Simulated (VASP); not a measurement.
# XPS shifts in Al9Cd

Wanted: the chemical shifts that photoemission would resolve in Al9Cd.

Method: PBE; plane waves and PAW (Cd, Al), in the first sound run; inputs show where later runs differ, in VASP 6.6.1.

### Step 1. The starting structure

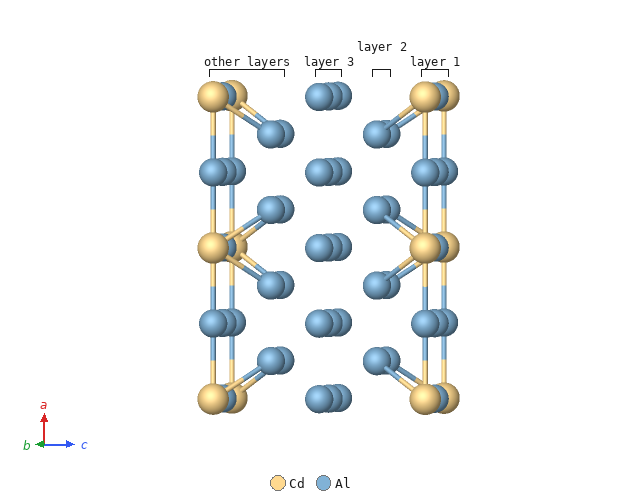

The starting structure, seen from the side, with the c axis across the page (cadmium orange, aluminium light blue). 2×1×1 cells are drawn. Some periodic images of atoms are drawn too.

The cell holds 20 atoms: 2 Cd and 18 Al. Its edges and angles: a = 5.713 Å, b = 5.713 Å, c = 22.080 Å, α = 90.0°, β = 90.0°, γ = 90.0°. It derives from Al. Cd replaces host atoms (quarter in the top layer, both faces). Regions: layer 1, 4 atoms (3 Al and 1 Cd); layer 2, 4 atoms (4 Al); layer 3, 4 atoms (4 Al); other layers, 8 atoms (7 Al and 1 Cd). Vacuum lies along c.

### Step 2. Relaxation

The free atoms are relaxed first inside the given cell, which is kept (ISIF = 0), since local probes depend on the positions.

Input file INCAR:

```
SYSTEM = Al9Cd
PREC = Normal
ENCUT = 330
EDIFF = 1E-05
NELM = 100
ISMEAR = 0
SIGMA = 0.1
LREAL = Auto
ALGO = Fast
GGA = PE
NBANDS = 59
LWAVE = .FALSE.
LCHARG = .FALSE.
NCORE = 8
IBRION = 2
NSW = 50
ISIF = 0
EDIFFG = -0.05
```

Input file POSCAR:

```
Al9Cd
1.0
    5.7134227920      0.0000000000      0.0000000000
    0.0000000000      5.7134227920      0.0000000000
    0.0000000000      0.0000000000     22.0800000000
Cd Al
2 18
Selective dynamics
Direct
    0.0000000000      0.0000000000      0.6829710140  T T T
    0.0000000000      0.0000000000      0.3170289860  T T T
    0.5000000000      0.0000000000      0.6829710140  T T T
    0.0000000000      0.5000000000      0.6829710140  T T T
    0.5000000000      0.5000000000      0.6829710140  T T T
    0.2500000000      0.2500000000      0.5914855070  T T T
    0.7500000000      0.2500000000      0.5914855070  T T T
    0.2500000000      0.7500000000      0.5914855070  T T T
    0.7500000000      0.7500000000      0.5914855070  T T T
    0.0000000000      0.0000000000      0.5000000000  F F F
    0.5000000000      0.0000000000      0.5000000000  F F F
    0.0000000000      0.5000000000      0.5000000000  F F F
    0.5000000000      0.5000000000      0.5000000000  F F F
    0.2500000000      0.2500000000      0.4085144930  T T T
    0.7500000000      0.2500000000      0.4085144930  T T T
    0.2500000000      0.7500000000      0.4085144930  T T T
    0.7500000000      0.7500000000      0.4085144930  T T T
    0.5000000000      0.0000000000      0.3170289860  T T T
    0.0000000000      0.5000000000      0.3170289860  T T T
    0.5000000000      0.5000000000      0.3170289860  T T T
```

Input file KPOINTS:

```
Automatic mesh
0
Gamma
3 3 1
0 0 0
```

Potentials, in the order of the species: Cd and Al (PBE family, release 64).

Command:

```console
mpirun -np 8 vasp_std
```

What it wrote:

```text
[banner, memory and clock lines left out]
running    8 mpi-ranks, on    1 nodes
 distrk:  each k-point on    8 cores,    1 groups
 distr:  one band on    8 cores,    1 groups

 POSCAR found type information on POSCAR CdAl
 POSCAR found :  2 types and      20 ions
|                                                                             |
|           W    W    AA    RRRRR   N    N  II  N    N   GGGG   !!!           |
|           W    W   A  A   R    R  NN   N  II  NN   N  G    G  !!!           |
|           W    W  A    A  R    R  N N  N  II  N N  N  G       !!!           |
|           W WW W  AAAAAA  RRRRR   N  N N  II  N  N N  G  GGG   !            |
|           WW  WW  A    A  R   R   N   NN  II  N   NN  G    G                |
|           W    W  A    A  R    R  N    N  II  N    N   GGGG   !!!           |
|                                                                             |
|     For optimal performance we recommend to set                             |
|       NCORE = 2 up to number-of-cores-per-socket                            |
|     NCORE specifies how many cores store one orbital (NPAR=cpu/NCORE).      |
|     This setting can greatly improve the performance of VASP for DFT.       |
|     The default, NCORE=1 might be grossly inefficient on modern             |
|     multi-core architectures or massively parallel machines. Do your        |
|     Unfortunately you need to use the default for GW and RPA                |
|     calculations (for HF NCORE is supported but not extensively tested      |
|     yet).                                                                   |
|                                                                             |

 LDA part: xc-table for (Slater+PW92), standard interpolation
 POSCAR, INCAR and KPOINTS ok, starting setup
 FFT: planning ... GRIDC
 FFT: planning ... GRID_SOFT
 FFT: planning ... GRID
 WAVECAR not read
 entering main loop
       N       E                     dE             d eps       ncg     rms          rms(c)
DAV:   1     0.268824409709E+03    0.26882E+03   -0.21007E+04   354   0.708E+02
DAV:   2    -0.484420861835E+02   -0.31727E+03   -0.29851E+03   428   0.172E+02
DAV:   3    -0.688754585094E+02   -0.20433E+02   -0.19888E+02   436   0.450E+01
DAV:   4    -0.694173618153E+02   -0.54190E+00   -0.54025E+00   500   0.761E+00
DAV:   5    -0.694327360777E+02   -0.15374E-01   -0.15373E-01   540   0.124E+00    0.855E+00
RMM:   6    -0.655555911190E+02    0.38771E+01   -0.10155E+01   357   0.697E+00    0.796E+00
RMM:   7    -0.651592912055E+02    0.39630E+00   -0.84552E-01   357   0.249E+00    0.436E+00
RMM:   8    -0.650280556749E+02    0.13124E+00   -0.46402E-01   361   0.155E+00    0.766E-01
RMM:   9    -0.650224211997E+02    0.56345E-02   -0.50733E-02   362   0.672E-01    0.275E-01
RMM:  10    -0.650231500445E+02   -0.72884E-03   -0.14280E-02   389   0.381E-01    0.209E-01
RMM:  11    -0.650229008829E+02    0.24916E-03   -0.22345E-03   410   0.158E-01    0.168E-01
RMM:  12    -0.650223415173E+02    0.55937E-03   -0.16079E-03   361   0.881E-02    0.738E-02
RMM:  13    -0.650223172598E+02    0.24258E-04   -0.29723E-04   374   0.480E-02    0.230E-02
RMM:  14    -0.650221982436E+02    0.11902E-03   -0.43578E-04   346   0.390E-02    0.235E-02
RMM:  15    -0.650223241625E+02   -0.12592E-03   -0.62411E-05   276   0.199E-02    0.882E-03
RMM:  16    -0.650226524016E+02   -0.32824E-03   -0.43361E-05   255   0.157E-02    0.750E-03
RMM:  17    -0.650227874885E+02   -0.13509E-03   -0.90593E-06   238   0.941E-03    0.748E-03
RMM:  18    -0.650230242846E+02   -0.23680E-03   -0.98468E-06   214   0.693E-03    0.452E-03
RMM:  19    -0.650230823729E+02   -0.58088E-04   -0.36569E-06   204   0.528E-03    0.187E-03
RMM:  20    -0.650231042970E+02   -0.21924E-04   -0.20292E-06   160   0.399E-03    0.142E-03
RMM:  21    -0.650231068678E+02   -0.25709E-05   -0.45480E-07   132   0.301E-03
   1 F= -.65023107E+02 E0= -.64989093E+02  d E =-.650231E+02
 curvature:   0.00 expect dE= 0.000E+00 dE for cont linesearch  0.000E+00
 trial: gam= 0.00000 g(F)=  0.797E-01 g(S)=  0.000E+00 ort = 0.000E+00 (trialstep = 0.100E+01)
 search vector abs. value=  0.797E-01
 bond charge predicted
       N       E                     dE             d eps       ncg     rms          rms(c)
DAV:   1    -0.650799186445E+02   -0.56814E-01   -0.21430E+01   382   0.133E+01    0.438E-01
RMM:   2    -0.650891078355E+02   -0.91892E-02   -0.11517E-01   359   0.129E+00    0.270E-01
RMM:   3    -0.650912875306E+02   -0.21797E-02   -0.22569E-02   391   0.518E-01    0.188E-01
RMM:   4    -0.650913810713E+02   -0.93541E-04   -0.26877E-03   408   0.189E-01    0.164E-01
RMM:   5    -0.650913407169E+02    0.40354E-04   -0.50327E-04   368   0.834E-02    0.763E-02
RMM:   6    -0.650913607953E+02   -0.20078E-04   -0.13330E-04   355   0.444E-02    0.554E-02
RMM:   7    -0.650913226880E+02    0.38107E-04   -0.78882E-05   319   0.291E-02    0.139E-02
RMM:   8    -0.650913219377E+02    0.75037E-06   -0.28756E-05   257   0.187E-02
   2 F= -.65091322E+02 E0= -.65058894E+02  d E =-.682151E-01
[... from here on, the cycles between the ionic steps are left out ...]
   3 F= -.65161907E+02 E0= -.65130984E+02  d E =-.138800E+00
   4 F= -.65125037E+02 E0= -.65098221E+02  d E =-.101930E+00
   5 F= -.65173516E+02 E0= -.65142755E+02  d E =-.150409E+00
   6 F= -.65220059E+02 E0= -.65189772E+02  d E =-.465434E-01
   7 F= -.65275889E+02 E0= -.65246418E+02  d E =-.102373E+00
   8 F= -.65239611E+02 E0= -.65210216E+02  d E =-.660959E-01
   9 F= -.65284227E+02 E0= -.65255078E+02  d E =-.110712E+00
  10 F= -.65293236E+02 E0= -.65264145E+02  d E =-.900857E-02
 trial-energy change:   -0.009009  1 .order   -0.008926   -0.010815   -0.007037
 step:   6.2173(harm=  7.3740)  dis= 0.06975  next Energy=   -65.298443 (dE=-0.142E-01)
 bond charge predicted
       N       E                     dE             d eps       ncg     rms          rms(c)
DAV:   1    -0.652826188782E+02    0.10616E-01   -0.33659E+01   354   0.162E+01    0.498E-01
RMM:   2    -0.652976646232E+02   -0.15046E-01   -0.16356E-01   358   0.148E+00    0.255E-01
RMM:   3    -0.653007281433E+02   -0.30635E-02   -0.30799E-02   400   0.585E-01    0.196E-01
RMM:   4    -0.653008021697E+02   -0.74026E-04   -0.31160E-03   379   0.193E-01    0.174E-01
RMM:   5    -0.653007053913E+02    0.96778E-04   -0.81497E-04   354   0.995E-02    0.736E-02
RMM:   6    -0.653007590803E+02   -0.53689E-04   -0.19780E-04   339   0.519E-02    0.581E-02
RMM:   7    -0.653007075507E+02    0.51530E-04   -0.11326E-04   314   0.336E-02    0.832E-03
RMM:   8    -0.653007083234E+02   -0.77273E-06   -0.35321E-05   258   0.198E-02
  11 F= -.65300708E+02 E0= -.65271316E+02  d E =-.164809E-01
 curvature:  -5.53 expect dE=-0.322E-02 dE for cont linesearch -0.634E-03
 trial: gam=-0.10411 g(F)=  0.582E-03 g(S)=  0.000E+00 ort = 0.876E-03 (trialstep = 0.330E+01)
 search vector abs. value=  0.472E-03
 reached required accuracy - stopping structural energy minimisation
```

Elapsed: 29 s, on 8 MPI ranks of Intel Xeon 6975P-C (Granite Rapids), shared host; peak memory 0.99 GiB; 3.8 min of CPU time.

Lines that name or quote the potential files are left out of all logs, and their timing lines are given in words.

Parts of OUTCAR (step 2):

```text
ion  position               nearest neighbor table
   1  0.000  0.000  0.683-   6 2.86   7 2.86   8 2.86   9 2.86   3 2.86   4 2.86   4 2.86   3 2.86

  LATTYP: Found a simple tetragonal cell.
 ALAT       =     5.7134227920
 C/A-ratio  =     3.8645835962

 Subroutine GETGRP returns: Found 16 space group operations
 (whereof 16 operations were pure point group operations)

The static configuration has the point symmetry D_4h.

 Found      3 irreducible k-points:

   k-points           NKPTS =      3   k-points in BZ     NKDIM =      3   number of bands    NBANDS=     59

   dimension x,y,z NGX =    28 NGY =   28 NGZ =   98
   dimension x,y,z NGXF=    56 NGYF=   56 NGZF=  196

   ENCUT  =  330.0 eV  24.25 Ry    4.92 a.u.   8.46  8.46 32.70*2*pi/ulx,y,z

   NELECT =      78.0000    total number of electrons

 k-points in reciprocal lattice and weights: Automatic mesh
   0.00000000  0.00000000  0.00000000       0.111
   0.33333333  0.00000000  0.00000000       0.444
   0.33333333  0.33333333  0.00000000       0.444

 average (electrostatic) potential at core
       1 -40.7095       2 -40.7095       3 -79.2346       4 -79.2346       5 -79.2748
       6 -79.3314       7 -79.3314       8 -79.3314       9 -79.3314      10 -79.3254
      11 -79.2120      12 -79.2120      13 -79.3737      14 -79.3314      15 -79.3314
      16 -79.3314      17 -79.3314      18 -79.2346      19 -79.2346      20 -79.2748

 E-fermi :   1.3611

 k-point     1 :       0.0000    0.0000    0.0000
  band No.  band energies     occupation
    ...
     37       0.0426      2.00000
     38       0.1274      2.00000
     39       1.1362      1.99853
     40       1.3001      1.61134
     41       1.3001      1.61134
     42       1.4877      0.07340
     43       1.5144      0.03012
     44       1.7768      0.00000
     45       2.2904      0.00000
     46       2.2904      0.00000
    ...

 k-point     2 :       0.3333    0.0000    0.0000
  band No.  band energies     occupation
    ...
     36      -0.0539      2.00000
     37       0.0864      2.00000
     38       1.0134      2.00000
     39       1.2220      1.95082
     40       1.3331      1.30762
     41       1.5106      0.03439
     42       2.0692      0.00000
     43       2.4566      0.00000
     44       2.7586      0.00000
     45       2.7633      0.00000
    ...

 k-point     3 :       0.3333    0.3333    0.0000
  band No.  band energies     occupation
    ...
     34       0.0541      2.00000
     35       0.3980      2.00000
     36       0.7577      2.00000
     37       0.9503      2.00000
     38       1.2757      1.77268
     39       1.4763      0.10330
     40       1.6752      0.00001
     41       1.7200      0.00000
     42       1.7636      0.00000
     43       2.2704      0.00000
    ...

  energy-cutoff  :      330.00
  volume of cell :      720.76
      direct lattice vectors                 reciprocal lattice vectors
     5.713422792  0.000000000  0.000000000     0.175026431  0.000000000  0.000000000
     0.000000000  5.713422792  0.000000000     0.000000000  0.175026431  0.000000000
     0.000000000  0.000000000 22.080000000     0.000000000  0.000000000  0.045289855

 POSITION                                       TOTAL-FORCE (eV/Angst)
 -----------------------------------------------------------------------------------
      0.00000      0.00000     15.44154         0.000000      0.000000      0.020147
      0.00000      0.00000      6.63846        -0.000000      0.000000     -0.020147
      2.85671      0.00000     14.96702         0.000000      0.000000      0.042204
      0.00000      2.85671     14.96702         0.000000      0.000000      0.042204
      2.85671      2.85671     15.01611         0.000000      0.000000     -0.016630
      1.42996      1.42996     13.03003        -0.006709     -0.006709      0.018894
      4.28346      1.42996     13.03003         0.006709     -0.006709      0.018894
      1.42996      4.28346     13.03003        -0.006709      0.006709      0.018894
      4.28346      4.28346     13.03003         0.006709      0.006709      0.018894
      0.00000      0.00000     11.04000         0.000000      0.000000     -0.000000
      2.85671      0.00000     11.04000         0.000000      0.000000     -0.000000
      0.00000      2.85671     11.04000         0.000000      0.000000     -0.000000
      2.85671      2.85671     11.04000         0.000000      0.000000     -0.000000
      1.42996      1.42996      9.04997        -0.006709     -0.006709     -0.018894
      4.28346      1.42996      9.04997         0.006709     -0.006709     -0.018894
      1.42996      4.28346      9.04997        -0.006709      0.006709     -0.018894
      4.28346      4.28346      9.04997         0.006709      0.006709     -0.018894
      2.85671      0.00000      7.11298        -0.000000      0.000000     -0.042204
      0.00000      2.85671      7.11298        -0.000000      0.000000     -0.042204
      2.85671      2.85671      7.06389        -0.000000      0.000000      0.016630
 -----------------------------------------------------------------------------------
    total drift:                               -0.000000     -0.000000      0.000000

  FREE ENERGIE OF THE ION-ELECTRON SYSTEM (eV)
  ---------------------------------------------------
  free  energy   TOTEN  =       -65.3007083234 eV

  energy  without entropy=      -65.2419244740  energy(sigma->0) =      -65.27131640

 reached required accuracy - stopping structural energy minimisation
```

CONTCAR:

```
Al9Cd
   1.00000000000000
     5.7134227920000002    0.0000000000000000    0.0000000000000000
     0.0000000000000000    5.7134227920000002    0.0000000000000000
     0.0000000000000000    0.0000000000000000   22.0799999999999983
  Cd              Al
     2    18
Selective dynamics
Direct
     0.0000000000000000    0.0000000000000000    0.6993449521745906   T   T   T
     0.0000000000000000    0.0000000000000000    0.3006550478254094   T   T   T
     0.5000000000000000    0.0000000000000000    0.6778539461724276   T   T   T
     0.0000000000000000    0.5000000000000000    0.6778539461724276   T   T   T
     0.5000000000000000    0.5000000000000000    0.6800776038038255   T   T   T
     0.2502813470115693    0.2502813470115693    0.5901282895922818   T   T   T
     0.7497186529884305    0.2502813470115693    0.5901282895922818   T   T   T
     0.2502813470115693    0.7497186529884305    0.5901282895922818   T   T   T
     0.7497186529884305    0.7497186529884305    0.5901282895922818   T   T   T
     0.0000000000000000    0.0000000000000000    0.5000000000000000   F   F   F
     0.5000000000000000    0.0000000000000000    0.5000000000000000   F   F   F
     0.0000000000000000    0.5000000000000000    0.5000000000000000   F   F   F
     0.5000000000000000    0.5000000000000000    0.5000000000000000   F   F   F
     0.2502813470115693    0.2502813470115693    0.4098717104077181   T   T   T
     0.7497186529884304    0.2502813470115693    0.4098717104077181   T   T   T
     0.2502813470115693    0.7497186529884305    0.4098717104077181   T   T   T
     0.7497186529884305    0.7497186529884305    0.4098717104077181   T   T   T
     0.5000000000000000    0.0000000000000000    0.3221460538275725   T   T   T
     0.0000000000000000    0.5000000000000000    0.3221460538275725   T   T   T
     0.5000000000000000    0.5000000000000000    0.3199223961961743   T   T   T
```

The run keeps the 16 symmetry operations of its start, so it cannot find a distortion of lower symmetry.

Step by step:

| step | energy less that of the first step (eV) | largest force (eV/Å) |
| --- | --- | --- |
| 1 | 0.0000 | 0.6734 |
| 2 | -0.0682 | 0.5161 |
| 3 | -0.1388 | 0.3126 |
| 4 | -0.1019 | 0.5050 |
| 5 | -0.1504 | 0.2367 |
| 6 | -0.1970 | 0.1903 |
| 7 | -0.2528 | 0.1358 |
| 8 | -0.2165 | 0.2589 |
| 9 | -0.2611 | 0.1108 |
| 10 | -0.2701 | 0.0710 |
| 11 | -0.2776 | 0.0422 |

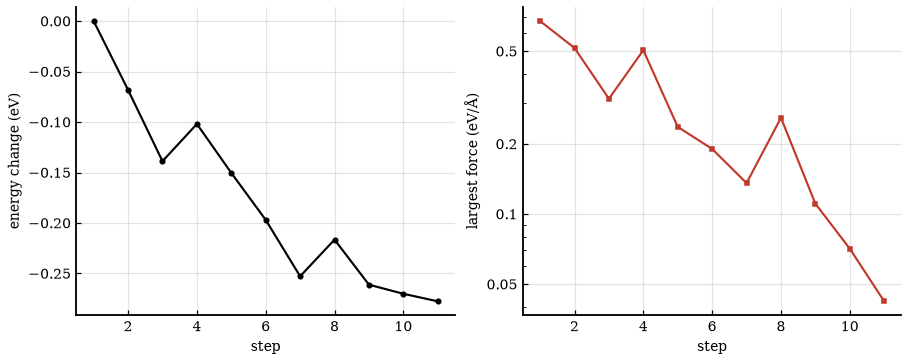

Energy and largest force along the relaxation.

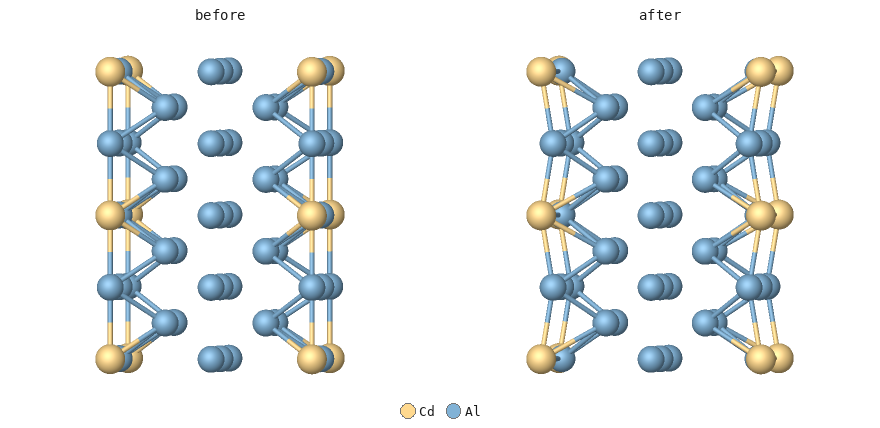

Before and after, at one scale.

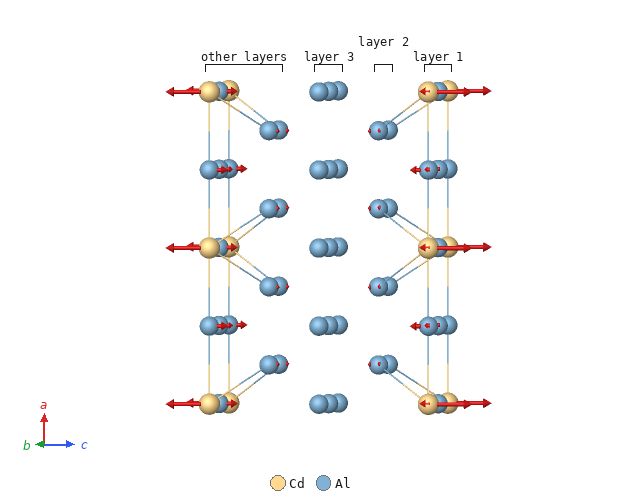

Displacements in the relaxation, exaggerated; the longest in the cell stands for 0.36 Å. 2×1×1 cells are drawn. Some periodic images of atoms are drawn too.

The atoms that moved most (Å):

| atom | dx | dy | dz | length |
| --- | --- | --- | --- | --- |
| Cd2 | 0.000 | 0.000 | -0.362 | 0.362 |
| Cd1 | 0.000 | 0.000 | 0.362 | 0.362 |
| Al3 | 0.000 | 0.000 | -0.113 | 0.113 |
| Al4 | 0.000 | 0.000 | -0.113 | 0.113 |
| Al19 | 0.000 | 0.000 | 0.113 | 0.113 |
| Al18 | 0.000 | 0.000 | 0.113 | 0.113 |
| Al5 | 0.000 | 0.000 | -0.064 | 0.064 |
| Al20 | 0.000 | 0.000 | 0.064 | 0.064 |

The relaxed structure:

```xyz
20
Lattice="5.7134 0.0000 0.0000 0.0000 5.7134 0.0000 0.0000 0.0000 22.0800" Properties=species:S:1:pos:R:3
Cd    0.0000    0.0000   15.4415
Cd    0.0000    0.0000    6.6385
Al    2.8567    0.0000   14.9670
Al    0.0000    2.8567   14.9670
Al    2.8567    2.8567   15.0161
Al    1.4300    1.4300   13.0300
Al    4.2835    1.4300   13.0300
Al    1.4300    4.2835   13.0300
Al    4.2835    4.2835   13.0300
Al    0.0000    0.0000   11.0400
Al    2.8567    0.0000   11.0400
Al    0.0000    2.8567   11.0400
Al    2.8567    2.8567   11.0400
Al    1.4300    1.4300    9.0500
Al    4.2835    1.4300    9.0500
Al    1.4300    4.2835    9.0500
Al    4.2835    4.2835    9.0500
Al    2.8567    0.0000    7.1130
Al    0.0000    2.8567    7.1130
Al    2.8567    2.8567    7.0639
```

Numbers from this step:

```yaml
free_energy_toten: -65.3007 eV
energy_at_zero_smearing: -65.2713 eV
fermi_energy: 1.361 eV
```

The forces on the free atoms are under 0.05 eV/Å.

[end of part 1 of 3]

[Lines on the potential files, build, host, timing and source positions are cut from VASP's logs without a mark.]

[Logs are printed without paths, hosts, clocks, repeated set-up lines and the standing remarks that a program may print on its own settings, such as how far it seeks lower states.]

[Hosts, paths, dates, database ids (printed as entryN), source tags and the programs' standing remarks are cut or masked in the printed files.]
